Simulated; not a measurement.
**TiSe2 (1H sheet): how robust is the cRPA U?**

Aim: hold the target of a cRPA run on TiSe2 (1H sheet) and move one thing at a time.

Method: constrained RPA on PBE, plane waves, PAW.

## (1) The starting structure

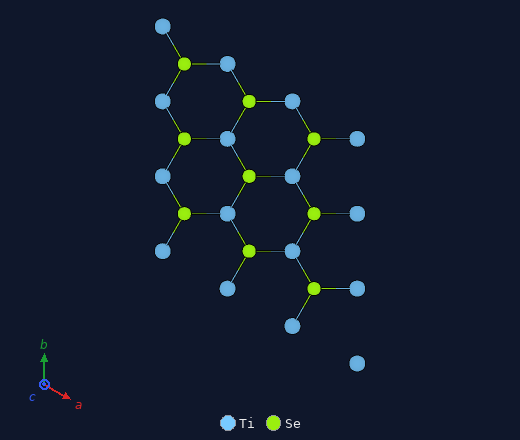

The cell as given, from above (titanium blue, selenium green). 3×3×1 cells are drawn. Bonds to atoms that aren't drawn are left out. Some periodic images of atoms are drawn too.

The cell holds 3 atoms: 1 Ti and 2 Se. Cell: a = 3.493 Å, b = 3.493 Å, c = 30.368 Å, α = 90.0°, β = 90.0°, γ = 120.0°. Vacuum lies along c.

The structure was relaxed with PBE. The structure was generated from a model, not taken from a measurement. The runs that relaxed it are not among those shown. The program's search for lower electronic states was switched off, so nothing shows that the state found is the lowest. The default PAW set here is soft_2. Its files were made with PBE. The Coulomb interaction is cut off across the vacuum.

## (2) Base: Ti d, bands c1 to c5, 6×6×1 mesh, medium accuracy

Constrained RPA screens the interaction with every transition except those inside the target bands, which a later many-body model would treat itself.

The input, input.yaml:

```yaml
crystal:
  lattice:
    - [-3.02516119, 1.74657763, 0.0]
    - [0.0, -3.49315525, 0.0]
    - [0.0, 0.0, 30.36808379]
  atoms:
    - { symbol: Ti, position: [0.0, 0.0, 0.3120989803] }
    - { symbol: Se, position: [0.3333333333, 0.6666666667, 0.3654048263] }
    - { symbol: Se, position: [0.3333333333, 0.6666666667, 0.2587931343] }
  periodic: [true, true, false]
kpoints:
  mp_grid: { grid: [12, 12, 1] }
hamiltonian:
  xc: pbe
scf:
  occupations: { method: gaussian, width: 0.08 }
  n_extra_bands: 19
  max_iter: 150
  lower_state_search: "off"
output:
  crpa:
    kmesh: [6, 6, 1]
    target_bands: [c1, c5]
    projections: [{ species: Ti, l: d, shell: 3 }]
  local_orbitals:
    kmesh: [12, 12, 1]
    orbitals: [{ species: Ti, l: d, shell: 3 }]
    window: { bands: [c1, c5] }
    seedname: lo
```

Started as:

```sh
dft run input.yaml --threads 8 --pin off --max-ram 14745MiB --backend cpu --events-out ev --progress --plain --runs-dir out
```

Numbers of over 12 decimals in the logs are rounded to 6 here.

Log:

```text
scf.n_extra_bands = 19 over 22 filled bands (N_el = 44.0): the run solves 41 bands
Engine: dft, aarch64-unknown-linux-gnu
Pseudopotentials: kind: paw
Pseudopotential: Ti, paw, valence charge 12, recommended cutoff 420 eV (normal), Ti.paw
Pseudopotential: Se, paw, valence charge 16, recommended cutoff 420 eV (normal), Se.paw
Functional definition: PBE
  parameter kappa = 0.804
  parameter beta = 0.066725
  exchange = pbe_x(kappa = kappa, mu = beta*pi^2/3)
  correlation = pbe_c(beta = beta)
Crystal: 3 atoms, lattice volume = 320.910 Å³
Basis set: ecut = 420 eV, 6239 PW (Γ)
Bands: 41, of which v1, the nominal top of the filled ones, is band 22 counted from 1 (21 counted from 0)
Symmetry: 12 space group operations
Space group: P-6m2 (ITA 187), of the structure as read, at distance tolerance 6.8e-5 Å
k-points: 19 of 144 (time reversal used)
Non-local potential: Ti, projectors of the file, l = 0: 3, l = 1: 2, l = 2: 3, l = 3: 1
Non-local potential: Se, projectors of the file, l = 0: 2, l = 1: 2, l = 2: 3, l = 3: 1
PAW form: soft (Blöchl's): semilocal exchange-correlation on the pseudo side does not see the compensation charge
PAW one-centre angular grid: Ti, 590 points (default); XC on 64 Gauss nodes
PAW one-centre angular grid: Se, 590 points (default); XC on 64 Gauss nodes
Initial density: superposition of atomic densities (neutral atoms: chi_scale 0, normalization atom), corrected by the library's trained network
Initial wavefunctions: pseudopotential atomic-orbital guess
Functional: x = pbe(κ = 0.804, μ = 0.219515), c = pbe(β = 0.066725)
SCF iter   1: F=—  HF=-13440.838749 eV  |F-HF|=—  |Δ(HF+E_count)|=         —  Δρ=2.93e-3  dr2=5.17e-2  ethr=1.77e-3  ⟨swp⟩=9.9  Hψ=4868  notcnv=0  defer=122
preconditioner: auto → Resta (q_TF=auto, 1.959 Å⁻¹)  ε∞=1.5  [insulator: Δε(μ)=0.631 eV  Ē_g=11.986 eV  σ=0.080 eV  W_gap=1.00  n_scr=18 (ndim 8)  ℏωp=8.3 eV  f_vac=0.771  D(μ)=0.00/eV (n_scr^D=0)  ε∞_Penn≈1.5  vacuum switching on, ρ_ref=1.0e-2 e/Å³]
SCF iter   2: F=—  HF=-13440.856444 eV  |F-HF|=—  |Δ(HF+E_count)|=   1.77e-2  Δρ=5.74e-3  dr2=2.40e-1  ethr=1.17e-4  ⟨swp⟩=2.8  Hψ=1272  notcnv=0  defer=261
SCF iter   3: F=—  HF=-13440.834678 eV  |F-HF|=—  |Δ(HF+E_count)|=   2.18e-2  Δρ=1.78e-3  dr2=1.92e-2  ethr=1.17e-4  ⟨swp⟩=2.5  Hψ=822  notcnv=0  defer=261
SCF iter   4: F=—  HF=-13440.833944 eV  |F-HF|=—  |Δ(HF+E_count)|=   7.33e-4  Δρ=4.55e-4  dr2=8.10e-4  ethr=4.36e-5  ⟨swp⟩=1.6  Hψ=608  notcnv=0  defer=261
SCF iter   5: F=—  HF=-13440.834328 eV  |F-HF|=—  |Δ(HF+E_count)|=   3.83e-4  Δρ=1.20e-4  dr2=2.89e-5  ethr=1.84e-6  ⟨swp⟩=2.4  Hψ=839  notcnv=0  defer=261
SCF iter   6: F=—  HF=-13440.834354 eV  |F-HF|=—  |Δ(HF+E_count)|=   2.61e-5  Δρ=6.82e-5  dr2=2.28e-5  ethr=6.57e-8  ⟨swp⟩=3.0  Hψ=1271  notcnv=0  defer=265
SCF iter   7: F=—  HF=-13440.834349 eV  |F-HF|=—  |Δ(HF+E_count)|=   4.21e-6  Δρ=3.08e-5  dr2=4.56e-6  ethr=5.18e-8  ⟨swp⟩=1.9  Hψ=666  notcnv=0  defer=265
SCF iter   8: F=-13440.834348 eV  HF=-13440.834348 eV  |F-HF|=6.54e-8  |Δ(HF+E_count)|=   9.55e-7  Δρ=3.98e-6  dr2=8.15e-8  ethr=2.27e-10  ⟨swp⟩=18.2  Hψ=6561  notcnv=0
SCF 1 converged in 8 iterations: F = -13440.834348 eV  dr2 = 8.15e-8
[...]
NSCF: frozen V_eff on 22 k-points
NSCF: frozen V_eff on 7 k-points
[...]
cRPA screening: q 1/36
cRPA screening: q 2/36
cRPA screening: q 8/36 (q-point 3)
cRPA screening: q 14/36 (q-point 4)
cRPA screening: q 17/36 (q-point 8)
cRPA screening: q 23/36 (q-point 9)
cRPA screening: q 35/36 (q-point 15)
SCF converged after 8 iterations
Free energy (F): -13440.834348 eV
Harris-Foulkes:  -13440.834348 eV  (|F-HF|=6.54e-8)
Internal energy: -13440.834348 eV  (E = F + TS)
E sigma→0 (E₀):  -13440.834348 eV
Fermi energy:    -5.871886 eV
--- Per-component energies (eV) ---
  E_band       = -1581.133170
  E_kinetic    = 508.865347
  E_local      = -103647.993642  (includes V_loc(G=0)·N_el)
  E_nonlocal   = -1184.492116
  E_hartree    = 51396.374949
  E_xc         = -306.391405
  E_vxc        = -318.891928  (∫ρ·V_xc dr)
  E_paw        = -4869.258088  (= ΣΔE_a)
  E_vpaw       = 268.611957  (= ΣTr[D̂ρ^β])
  E_aug_tail   = -0.001112  (compensation charges beyond the density's cutoff)
  E_ewald      = 44662.061719
  E_smearing   = -0.000000  (= −TS)
  E_closure    = 0.000000  (closes the sum)
  Σ components = -13440.834348   (vs F -13440.834348, Δ=0.00e0)
--- Band table (eV; the first three rows and the last of 19) ---
  k-point 0: bands = [... 18 lower, -7.0328, -6.7397, -6.1713, -6.1713, -4.6845, -3.0475, -3.0475, -2.8610, ... 15 higher]
  k-point 1: bands = [... 18 lower, -6.9930, -6.8872, -6.2957, -6.1939, -4.7433, -3.2405, -3.1009, -2.9692, ... 15 higher]
  k-point 2: bands = [... 18 lower, -7.3152, -6.8848, -6.5943, -6.3265, -4.9544, -3.4136, -3.4062, -3.2281, ... 15 higher]
  k-point 18: bands = [... 18 lower, -9.1617, -8.5512, -8.1663, -6.7018, -4.9453, -4.0713, -3.1081, -2.9141, ... 15 higher]
  the weakly bound empty levels are not read free of the cell's end (no_gap_told)
--- cRPA (band scheme, projected local orbitals): target bands 23..27 (1-based), 5 Wannier function(s), 6×6×1 mesh, 54 bands' worth read of 59 solved, ecut_chi 136.0 eV, v(q+G=0) probe_charge, pair densities all_electron ---
  χ-basis size per q: N_G = 1125..1191
  window electrons = 0.0000, filled by tetrahedron_uncorrected; constrained ε̄⁻¹(q = 0, 0) head = 0.412361; min gauge Gram eig = 0.4264
  Kanamori averages over each shell's own Wannier functions (sites counted from 0, functions from 1):
    Site 0, 3D, 5 of 5 d orbitals (Wannier functions 1, 2, 3, 4, 5; wannier90's mr 1, 2, 3, 4, 5):
      screened: U = 2.0137 eV, U' = 1.4612 eV, J = 0.2546 eV
      screened d-shell averages: U_bar = F0 = 1.5717 eV, J_bar = 0.3651 eV
      screened, to within: U = 3.3e-3 eV, U' = 3.3e-3 eV, J = 5.2e-4 eV
      screened d-shell averages, to within: U_bar = 2.3e-3 eV, J_bar = 7.6e-4 eV
      bare: V = 12.2034 eV, V' = 11.3483 eV, J = 0.3850 eV
      bare d-shell averages: V_bar = F0 = 11.5193 eV, J_bar = 0.5560 eV
  Hermiticity witness max|P − P†| over intra, direct and exchange elements: 1.78e-14 eV (screened), 3.47e-17 eV (bare)
  Reality witness max|Im| over intra, direct and exchange elements: 9.64e-10 eV (screened), 2.11e-16 eV (bare)
```

The job ended after 2.3 min (8 threads of Arm Neoverse V2, shared host; peak memory 2.9 GiB; 17 min of CPU time).

The column dr2 measures how far the density is from self-consistency, as an energy; F and HF (Harris–Foulkes) agree once it is small.

This step gave:

```
U                                                 : 2.014 eV
U prime (inter-orbital)                           : 1.461 eV
J                                                 : 0.2546 eV
bare V                                            : 12.20 eV
bare J                                            : 0.3850 eV
stated bound on U                                 : 0.003241 eV
U over bare V                                     : 0.1650
electrons in the window                           : 0
head of the constrained inverse dielectric matrix : 0.4124
least eigenvalue of the projection's overlap      : 0.4264
target functions                                  : 5
bands in the sums                                 : 54
r.m.s. miss of the model bands                    : 0.001222 eV
width of the target bands                         : 3.391 eV
weight of the projected orbitals in the window    : 0.6829
```

On the Ti d shell, screening brings the on-site interaction from 12.2 eV down to U = 2.01 eV.

## (3) Changed: 9×9×1 mesh

Changes to input.yaml since step 2:

```diff
@@ -21,9 +21,4 @@
   crpa:
-    kmesh: [6, 6, 1]
+    kmesh: [9, 9, 1]
     target_bands: [c1, c5]
     projections: [{ species: Ti, l: d, shell: 3 }]
-  local_orbitals:
-    kmesh: [12, 12, 1]
-    orbitals: [{ species: Ti, l: d, shell: 3 }]
-    window: { bands: [c1, c5] }
-    seedname: lo
```

Log:

```text
[...]
Crystal: 3 atoms, lattice volume = 320.910 Å³
Basis set: ecut = 420 eV, 6239 PW (Γ)
Bands: 41, of which v1, the nominal top of the filled ones, is band 22 counted from 1 (21 counted from 0)
Symmetry: 12 space group operations
[...]
k-points: 19 of 144 (time reversal used)
[...]
SCF iter   1: F=—  HF=-13440.838749 eV  |F-HF|=—  |Δ(HF+E_count)|=         —  Δρ=2.93e-3  dr2=5.17e-2  ethr=1.77e-3  ⟨swp⟩=9.9  Hψ=4868  notcnv=0  defer=122
[...]
SCF iter   8: F=-13440.834348 eV  HF=-13440.834348 eV  |F-HF|=6.54e-8  |Δ(HF+E_count)|=   9.55e-7  Δρ=3.98e-6  dr2=8.15e-8  ethr=2.27e-10  ⟨swp⟩=18.2  Hψ=6561  notcnv=0
SCF 1 converged in 8 iterations: F = -13440.834348 eV  dr2 = 8.15e-8
[...]
NSCF: frozen V_eff on 12 k-points
[...]
cRPA screening: q 1/81
cRPA screening: q 2/81
cRPA screening: q 8/81 (q-point 3)
cRPA screening: q 14/81 (q-point 4)
[...]
--- Band table (eV; the first three rows and the last of 19) ---
  k-point 0: bands = [... 18 lower, -7.0328, -6.7397, -6.1713, -6.1713, -4.6845, -3.0475, -3.0475, -2.8610, ... 15 higher]
  k-point 1: bands = [... 18 lower, -6.9930, -6.8872, -6.2957, -6.1939, -4.7433, -3.2405, -3.1009, -2.9692, ... 15 higher]
  k-point 2: bands = [... 18 lower, -7.3152, -6.8848, -6.5943, -6.3265, -4.9544, -3.4136, -3.4062, -3.2281, ... 15 higher]
  k-point 18: bands = [... 18 lower, -9.1617, -8.5512, -8.1663, -6.7018, -4.9453, -4.0713, -3.1081, -2.9141, ... 15 higher]
  the weakly bound empty levels are not read free of the cell's end (no_gap_told)
[...]
χ-basis size per q: N_G = 1125..1191
[...]
screened: U = 2.0728 eV, U' = 1.5212 eV, J = 0.2543 eV
      screened d-shell averages: U_bar = F0 = 1.6315 eV, J_bar = 0.3646 eV
      screened, to within: U = 3.4e-3 eV, U' = 3.3e-3 eV, J = 5.0e-4 eV
      screened d-shell averages, to within: U_bar = 2.4e-3 eV, J_bar = 7.4e-4 eV
      bare: V = 12.1745 eV, V' = 11.3203 eV, J = 0.3847 eV
      bare d-shell averages: V_bar = F0 = 11.4912 eV, J_bar = 0.5555 eV
[...]
[key lines of the parts left out:]
SCF converged after 8 iterations
Free energy (F): -13440.834348 eV
Fermi energy:    -5.871886 eV
```

It took 7.3 min on 8 threads; peak memory 3.2 GiB; 55 min of CPU time.

This step gave:

| Property | Result |
| --- | --- |
| U | 2.073 eV |
| U prime (inter-orbital) | 1.521 eV |
| J | 0.2543 eV |
| bare V | 12.17 eV |
| bare J | 0.3847 eV |
| stated bound on U | 0.003304 eV |
| U over bare V | 0.1703 |
| electrons in the window | 0 |
| head of the constrained inverse dielectric matrix | 0.4383 |
| least eigenvalue of the projection's overlap | 0.4264 |
| target functions | 5 |
| bands in the sums | 54 |
| width of the target bands | 3.391 eV |
| weight of the projected orbitals in the window | 0.6829 |

On the Ti d shell, screening brings the on-site interaction from 12.2 eV down to U = 2.07 eV.

## (4) Changed: 3×3×1 mesh

Changes to input.yaml since step 3:

```diff
@@ -21,3 +21,3 @@
   crpa:
-    kmesh: [9, 9, 1]
+    kmesh: [3, 3, 1]
     target_bands: [c1, c5]
```

Log:

```text
[...]
Crystal: 3 atoms, lattice volume = 320.910 Å³
Basis set: ecut = 420 eV, 6239 PW (Γ)
Bands: 41, of which v1, the nominal top of the filled ones, is band 22 counted from 1 (21 counted from 0)
Symmetry: 12 space group operations
[...]
k-points: 19 of 144 (time reversal used)
[...]
χ-basis size per q: N_G = 1125..1191
[...]
screened: U = 1.8528 eV, U' = 1.3087 eV, J = 0.2458 eV
      screened d-shell averages: U_bar = F0 = 1.4175 eV, J_bar = 0.3546 eV
      screened, to within: U = 3.6e-3 eV, U' = 3.6e-3 eV, J = 5.7e-4 eV
      screened d-shell averages, to within: U_bar = 2.5e-3 eV, J_bar = 8.4e-4 eV
      bare: V = 12.2414 eV, V' = 11.3828 eV, J = 0.3787 eV
      bare d-shell averages: V_bar = F0 = 11.5545 eV, J_bar = 0.5505 eV
[...]
[key lines of the parts left out:]
SCF converged after 8 iterations
Free energy (F): -13440.834348 eV
Fermi energy:    -5.871886 eV
```

Wall time 32 s (8 threads); peak memory 2.7 GiB; 3.8 min of CPU time.

This step gave:

| Quantity | Value |
| --- | --- |
| U | 1.853 eV |
| U prime (inter-orbital) | 1.309 eV |
| J | 0.2458 eV |
| bare V | 12.24 eV |
| bare J | 0.3787 eV |
| stated bound on U | 0.003567 eV |
| U over bare V | 0.1514 |
| electrons in the window | 0 |
| head of the constrained inverse dielectric matrix | 0.3803 |
| least eigenvalue of the projection's overlap | 0.4264 |
| target functions | 5 |
| bands in the sums | 54 |
| width of the target bands | 3.391 eV |
| weight of the projected orbitals in the window | 0.6829 |

On the Ti d shell, screening brings the on-site interaction from 12.2 eV down to U = 1.85 eV.

## (5) Changed: smooth pair densities

Changes to input.yaml since step 4:

```diff
@@ -21,4 +21,5 @@
   crpa:
-    kmesh: [3, 3, 1]
+    kmesh: [6, 6, 1]
     target_bands: [c1, c5]
     projections: [{ species: Ti, l: d, shell: 3 }]
+    pair_densities: pseudo
```

Log:

```text
[...]
Crystal: 3 atoms, lattice volume = 320.910 Å³
Basis set: ecut = 420 eV, 6239 PW (Γ)
Bands: 41, of which v1, the nominal top of the filled ones, is band 22 counted from 1 (21 counted from 0)
Symmetry: 12 space group operations
[...]
k-points: 19 of 144 (time reversal used)
[...]
screened, to within: U = 2.4e-3 eV, U' = 2.3e-3 eV, J = 2.7e-4 eV
      screened d-shell averages, to within: U_bar = 1.9e-3 eV, J_bar = 4.0e-4 eV
      screened, sum over states alone: U = 2.1594 eV, U' = 1.4820 eV, J = 0.3213 eV
      screened d-shell averages, sum over states alone: U_bar = F0 = 1.6175 eV, J_bar = 0.4568 eV
      bare: V = 12.2034 eV, V' = 11.3483 eV, J = 0.3850 eV
      bare d-shell averages: V_bar = F0 = 11.5193 eV, J_bar = 0.5560 eV
[...]
[key lines of the parts left out:]
SCF converged after 8 iterations
Free energy (F): -13440.834348 eV
Fermi energy:    -5.871886 eV
```

Wall time 2 min (8 threads); peak memory 2.6 GiB; 16 min of CPU time.

Numbers from this step:

| Item | Value |
| --- | --- |
| U | 2.023 eV |
| U prime (inter-orbital) | 1.460 eV |
| J | 0.2591 eV |
| bare V | 12.20 eV |
| bare J | 0.3850 eV |
| stated bound on U | 0.002308 eV |
| U over bare V | 0.1657 |
| electrons in the window | 0 |
| head of the constrained inverse dielectric matrix | 0.4124 |
| least eigenvalue of the projection's overlap | 0.4264 |
| target functions | 5 |
| bands in the sums | 54 |
| width of the target bands | 3.391 eV |
| weight of the projected orbitals in the window | 0.6829 |

On the Ti d shell, screening brings the on-site interaction from 12.2 eV down to U = 2.02 eV.

## (6) Changed: sums over states

Changes to input.yaml since step 5:

```diff
@@ -24,2 +24,4 @@
     projections: [{ species: Ti, l: d, shell: 3 }]
-    pair_densities: pseudo
+    accuracy: sum_over_states
+    n_empty_bands: 88
+    ecut_chi: 70
```

Log:

```text
[...]
Crystal: 3 atoms, lattice volume = 320.910 Å³
Basis set: ecut = 420 eV, 6239 PW (Γ)
Bands: 41, of which v1, the nominal top of the filled ones, is band 22 counted from 1 (21 counted from 0)
Symmetry: 12 space group operations
[...]
k-points: 19 of 144 (time reversal used)
[...]
χ-basis size per q: N_G = 384..467
[...]
U and J over all bands: no bound (output.crpa.accuracy: sum_over_states); those below are of the sums over the bands read on the sphere of ecut_chi, with what the atoms add
[...]
screened: U = 2.1266 eV, U' = 1.4900 eV, J = 0.3056 eV
      screened d-shell averages: U_bar = F0 = 1.6173 eV, J_bar = 0.4329 eV
      bare: V = 12.2034 eV, V' = 11.3483 eV, J = 0.3850 eV
      bare d-shell averages: V_bar = F0 = 11.5193 eV, J_bar = 0.5560 eV
[...]
[key lines of the parts left out:]
SCF converged after 8 iterations
Free energy (F): -13440.834348 eV
Fermi energy:    -5.871886 eV
```

Wall time 15 s (8 threads); peak memory 1.9 GiB; 1.8 min of CPU time.

This variant gives U = 2.13 eV against 2.01 eV. It is a finite sum over empty states with no bound on its error and stays out of the table below.

[end of part 1 of 2]

[Paths, hosts, dates, memory and timing lines, banners, echoed tables and standing remarks are left out of the program output.]

[Logs are printed without paths, hosts, clocks, repeated set-up lines and the standing remarks that a program may print on its own settings, such as how far it seeks lower states.]

[Runs of the session that timed out or met a known fault of the program may be left out.]

[Hosts, paths, dates, database ids (printed as entryN), source tags and the programs' standing remarks are cut or masked in the printed files.]
